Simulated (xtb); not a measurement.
Molecular dynamics of C2H4FNSi (part 2 of 2)

C2H4FNSi, multiplicity 3, SMILES C[SiH]1N=C1F; GFN1-xTB (xtb 6.7.1). The dynamics carries a metadynamics bias. The geometry was optimised with GFN2-xTB.

Geometry of the input (Å):
```
C  -1.3230  -0.4806  -0.2547
Si 0.2208  0.0856  0.6666
N  1.8424  -0.5137  0.1045
C  1.6664  0.6980  -0.2768
F  2.4762  1.4751  -0.9735
H  -1.1206  -0.5966  -1.3157
H  -2.1369  0.2293  -0.1404
H  -1.6691  -1.4389  0.1216
H  0.1325  0.4955  2.0512
```

Trajectory as extended XYZ (Å, eV, eV/Å), 25 frames, from step=0 to step=24:
```
9
Properties=species:S:1:pos:R:3 step=0 time_fs=0.0 energy=-446.06779
C    -1.3230   -0.4806   -0.2547
Si    0.2208    0.0856    0.6666
N     1.8424   -0.5137    0.1045
C     1.6664    0.6980   -0.2768
F     2.4762    1.4751   -0.9735
H    -1.1206   -0.5966   -1.3157
H    -2.1369    0.2293   -0.1404
H    -1.6691   -1.4389    0.1216
H     0.1325    0.4955    2.0512
9
Properties=species:S:1:pos:R:3 step=1 time_fs=20.0 energy=-445.60980
C    -1.3517   -0.5185   -0.2700
Si    0.2901   -0.0161    0.7130
N     1.7670   -0.5441    0.3219
C     1.6014    0.7805   -0.3629
F     2.5494    1.5785   -1.0640
H    -1.2664   -0.4664   -1.3731
H    -1.9865    0.3532   -0.0003
H    -1.9912   -1.4047   -0.1283
H     0.2149    0.6375    1.9181
9
Properties=species:S:1:pos:R:3 step=2 time_fs=40.0 energy=-445.78223
C    -1.3566   -0.4325   -0.2194
Si    0.2416   -0.0598    0.6665
N     2.0219   -0.3916    0.2839
C     1.6646    0.5958   -0.5023
F     2.4385    1.5175   -0.9576
H    -1.1258   -0.3107   -1.3070
H    -2.0696    0.4021    0.0443
H    -1.9411   -1.3563   -0.0464
H    -0.0928    0.7431    1.9459
9
Properties=species:S:1:pos:R:3 step=3 time_fs=60.0 energy=-445.73115
C    -1.3246   -0.3344   -0.2082
Si    0.3829   -0.0107    0.6197
N     1.8944   -0.4438    0.4342
C     1.6218    0.4195   -0.7081
F     2.3329    1.5547   -0.8591
H    -1.2262   -0.3185   -1.3343
H    -2.1706    0.4215    0.0452
H    -1.7131   -1.3612    0.0071
H    -0.1317    0.6335    1.8383
9
Properties=species:S:1:pos:R:3 step=4 time_fs=80.0 energy=-445.53507
C    -1.2820   -0.3953   -0.3132
Si    0.2625    0.1603    0.6044
N     2.0003   -0.5827    0.3573
C     1.8053    0.2334   -0.6245
F     2.2203    1.5948   -0.8077
H    -1.4295   -0.3245   -1.4178
H    -2.0717    0.3414    0.1548
H    -1.6368   -1.3879    0.0770
H     0.2273    0.5827    1.9395
9
Properties=species:S:1:pos:R:3 step=5 time_fs=100.0 energy=-445.53381
C    -1.3489   -0.4553   -0.2350
Si    0.3384    0.2424    0.4997
N     1.8615   -0.5821    0.3901
C     1.7419    0.3313   -0.5609
F     2.2499    1.5387   -0.7574
H    -1.3697   -0.3898   -1.3391
H    -2.2212    0.2554    0.1606
H    -1.6250   -1.5365   -0.0510
H     0.5091    0.4567    1.9382
9
Properties=species:S:1:pos:R:3 step=6 time_fs=120.0 energy=-445.81196
C    -1.3615   -0.4611   -0.1278
Si    0.2028    0.1895    0.5381
N     1.8276   -0.4900    0.2879
C     1.7332    0.3579   -0.7506
F     2.5315    1.5664   -0.7435
H    -1.2521   -0.2870   -1.2076
H    -2.4213   -0.0597    0.1264
H    -1.5100   -1.5581    0.0581
H     0.2733    0.5462    2.0010
9
Properties=species:S:1:pos:R:3 step=7 time_fs=140.0 energy=-445.96250
C    -1.4609   -0.5855   -0.1442
Si    0.2017    0.1814    0.6282
N     1.6987   -0.4502    0.1170
C     1.7356    0.6871   -0.6851
F     2.7660    1.4515   -0.7830
H    -1.4157   -0.4195   -1.2107
H    -2.4471   -0.1615    0.2733
H    -1.3447   -1.6641    0.0132
H    -0.0659    0.7336    1.9080
9
Properties=species:S:1:pos:R:3 step=8 time_fs=160.0 energy=-445.63583
C    -1.3260   -0.6628   -0.1701
Si    0.1557    0.2355    0.6140
N     1.5892   -0.4543   -0.0595
C     1.6406    0.8922   -0.4617
F     2.9283    1.3487   -0.7858
H    -1.7286   -0.5259   -1.1277
H    -2.2369   -0.4291    0.4819
H    -1.3657   -1.7284   -0.0420
H    -0.1256    0.9116    1.8098
9
Properties=species:S:1:pos:R:3 step=9 time_fs=180.0 energy=-445.66642
C    -1.4140   -0.7701   -0.0912
Si    0.1303    0.2844    0.4968
N     1.4570   -0.4676   -0.2054
C     1.7467    0.8432   -0.2564
F     2.9407    1.3366   -0.7246
H    -1.7360   -0.4235   -1.0006
H    -2.1229   -0.5666    0.7402
H    -1.0203   -1.7369   -0.1263
H    -0.0497    1.1847    1.6989
9
Properties=species:S:1:pos:R:3 step=10 time_fs=200.0 energy=-445.72122
C    -1.4022   -0.7410    0.0784
Si    0.1277    0.3857    0.3521
N     1.4357   -0.5516   -0.2791
C     1.9023    0.6812   -0.0971
F     2.8931    1.3853   -0.6493
H    -1.9320   -0.4157   -0.7320
H    -2.2040   -1.0706    0.7286
H    -1.0195   -1.6492   -0.2228
H     0.0423    1.3440    1.4671
9
Properties=species:S:1:pos:R:3 step=11 time_fs=220.0 energy=-445.70165
C    -1.4726   -0.8316    0.0780
Si    0.0771    0.5443    0.2388
N     1.6106   -0.6517   -0.3252
C     1.9795    0.5480    0.0244
F     2.8454    1.3780   -0.5997
H    -2.1675   -0.3413   -0.5109
H    -1.9500   -1.1572    1.0225
H    -1.0239   -1.6276   -0.4010
H    -0.0228    1.2784    1.4880
9
Properties=species:S:1:pos:R:3 step=12 time_fs=240.0 energy=-445.74216
C    -1.3383   -0.7386    0.0332
Si   -0.0385    0.6107    0.1413
N     1.7466   -0.6993   -0.2443
C     1.8974    0.5711   -0.0867
F     2.8636    1.2995   -0.5084
H    -2.3368   -0.4714   -0.1512
H    -1.3651   -1.0707    1.1350
H    -1.2331   -1.5851   -0.5598
H    -0.1369    1.0039    1.6108
9
Properties=species:S:1:pos:R:3 step=13 time_fs=260.0 energy=-445.67427
C    -1.3614   -0.8046    0.0559
Si   -0.0742    0.6794    0.0454
N     1.6367   -0.6835   -0.1114
C     1.8162    0.5948   -0.2248
F     2.9513    1.2676   -0.4107
H    -2.3469   -0.4188    0.3157
H    -0.8133   -1.2765    0.9979
H    -1.2819   -1.5537   -0.6837
H    -0.0977    0.8666    1.4953
9
Properties=species:S:1:pos:R:3 step=14 time_fs=280.0 energy=-445.96465
C    -1.2539   -0.8771    0.1290
Si   -0.1077    0.6803   -0.0552
N     1.4028   -0.5308   -0.0808
C     1.8602    0.6459   -0.1755
F     3.0576    1.2054   -0.3452
H    -2.1827   -0.7019    0.7006
H    -0.7504   -1.7432    0.8286
H    -1.5990   -1.3172   -0.7944
H     0.0869    1.1984    1.3112
9
Properties=species:S:1:pos:R:3 step=15 time_fs=300.0 energy=-445.83150
C    -1.3220   -0.9745    0.2570
Si   -0.1588    0.5934   -0.0727
N     1.4182   -0.3271   -0.1623
C     1.9228    0.8272   -0.1292
F     3.1592    1.0599   -0.2793
H    -2.1125   -0.8708    1.0429
H    -0.6736   -2.0261    0.3230
H    -1.7747   -1.0772   -0.7227
H    -0.0461    1.7466    0.9746
9
Properties=species:S:1:pos:R:3 step=16 time_fs=320.0 energy=-445.86172
C    -1.3826   -0.9471    0.2625
Si   -0.2470    0.5278   -0.0645
N     1.4243   -0.1670   -0.2082
C     2.0326    0.9277   -0.2014
F     3.3971    0.9938   -0.2017
H    -1.8700   -1.1778    1.2535
H    -0.7296   -1.9960    0.1317
H    -2.1926   -0.9589   -0.4811
H    -0.4941    1.7350    0.6482
9
Properties=species:S:1:pos:R:3 step=17 time_fs=340.0 energy=-446.14884
C    -1.4766   -1.0080    0.3387
Si   -0.3725    0.4643   -0.2071
N     1.3671    0.1148   -0.1309
C     2.2657    0.9616   -0.2541
F     3.6292    0.9408   -0.1368
H    -1.5762   -1.1999    1.4552
H    -0.8839   -1.9245   -0.2468
H    -2.4934   -1.0112   -0.0738
H    -0.7719    1.5303    0.7695
9
Properties=species:S:1:pos:R:3 step=18 time_fs=360.0 energy=-446.20747
C    -1.4847   -1.0908    0.3305
Si   -0.5160    0.4198   -0.3563
N     1.3943    0.5175   -0.0173
C     2.4383    1.1500   -0.2380
F     3.7124    0.7532   -0.0949
H    -1.1234   -1.2863    1.3697
H    -1.3091   -2.1540   -0.2360
H    -2.5779   -0.9965    0.3549
H    -0.6908    1.3077    0.8427
9
Properties=species:S:1:pos:R:3 step=19 time_fs=380.0 energy=-446.16811
C    -1.4491   -1.2483    0.3063
Si   -0.4266    0.4011   -0.3653
N     1.2693    0.9607   -0.1162
C     2.4474    1.2868   -0.1923
F     3.6290    0.5015   -0.0370
H    -0.7880   -1.4064    1.1660
H    -1.6636   -2.3122   -0.1961
H    -2.3406   -0.8494    0.7262
H    -0.8373    1.2761    0.7051
9
Properties=species:S:1:pos:R:3 step=20 time_fs=400.0 energy=-446.19985
C    -1.2228   -1.2147    0.3567
Si   -0.2947    0.3753   -0.3050
N     1.2367    1.2081   -0.2852
C     2.4459    1.2920   -0.1967
F     3.3037    0.3430    0.0314
H    -0.6003   -1.8051    1.0244
H    -1.7694   -2.0156   -0.2846
H    -2.0343   -0.8002    0.8644
H    -1.1678    1.2799    0.5027
9
Properties=species:S:1:pos:R:3 step=21 time_fs=420.0 energy=-445.95463
C    -0.9686   -1.2454    0.4696
Si   -0.2669    0.3972   -0.3029
N     1.1703    1.2934   -0.2856
C     2.3979    1.3126   -0.3581
F     3.0217    0.1832    0.1501
H    -0.5658   -2.1400    0.8971
H    -1.4443   -1.4987   -0.5587
H    -1.6296   -0.8449    1.1263
H    -1.1747    1.4793    0.2103
9
Properties=species:S:1:pos:R:3 step=22 time_fs=440.0 energy=-445.84127
C    -0.7349   -1.1931    0.5183
Si   -0.2944    0.4827   -0.3349
N     1.1356    1.4342   -0.3042
C     2.2979    1.0790   -0.4608
F     2.8976    0.0914    0.2880
H    -0.2702   -2.1647    0.5599
H    -1.4558   -1.3499   -0.3706
H    -1.3947   -1.1129    1.2627
H    -1.1908    1.5098    0.0200
9
Properties=species:S:1:pos:R:3 step=23 time_fs=460.0 energy=-446.23760
C    -0.7402   -1.1665    0.4603
Si   -0.3569    0.5949   -0.3835
N     1.1840    1.3968   -0.4041
C     2.3431    0.9342   -0.4139
F     2.8143    0.0215    0.3980
H     0.2221   -1.6671    0.2214
H    -1.6248   -1.5860   -0.0983
H    -0.8848   -1.2902    1.4543
H    -1.4785    1.4559    0.0961
9
Properties=species:S:1:pos:R:3 step=24 time_fs=480.0 energy=-446.19531
C    -0.6050   -1.0563    0.4013
Si   -0.5152    0.6922   -0.4363
N     1.1507    1.1651   -0.4752
C     2.3813    0.9409   -0.3389
F     2.7722   -0.0730    0.5322
H     0.2623   -1.4475   -0.2225
H    -1.3520   -1.8799    0.2337
H    -0.3090   -1.1688    1.3434
H    -1.4597    1.6347    0.2540
```

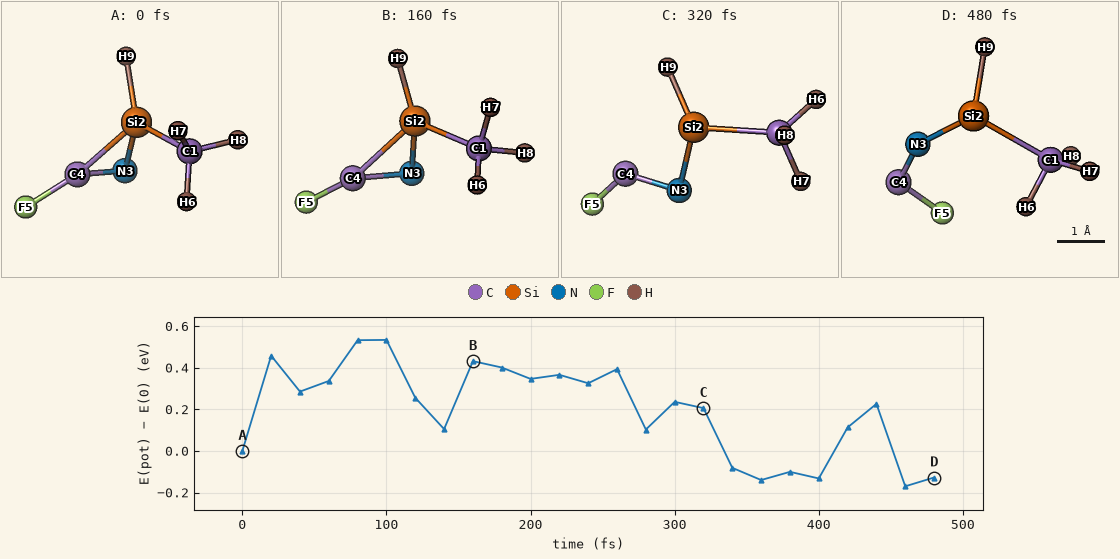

Fig. 1: Frames of the molecular dynamics (ball-and-stick, seen at a tilt) above the curves, on which the letters mark them. The trajectory kept here has 25 frames over 480 fs. The potential energy ends 0.128 eV below its first value. After an unweighted best fit of the last frame on the first, the root-mean-square displacement is 1.00 Å, and F5 has moved furthest (1.80 Å).

Summary:

| quantity | value |
| --- | --- |
| outcome | finished |
| trajectory | 25 frames kept, 480 fs |
| electrons treated | 28 |
| potential energy (a single point apart from the frames shown) | −16.392959 hartree |
| dispersion energy (a single point apart from the frames shown) | −0.002682 hartree |
| basis functions (a single point apart from the frames shown) | 34 |
| hardware | 1 thread of Intel Xeon (Granite Rapids), 96 GiB of memory available, shared host |
| wall time | 1.3 s |
| peak memory | 0.068 GiB |

Notes:

So short a trajectory is not equilibrated.
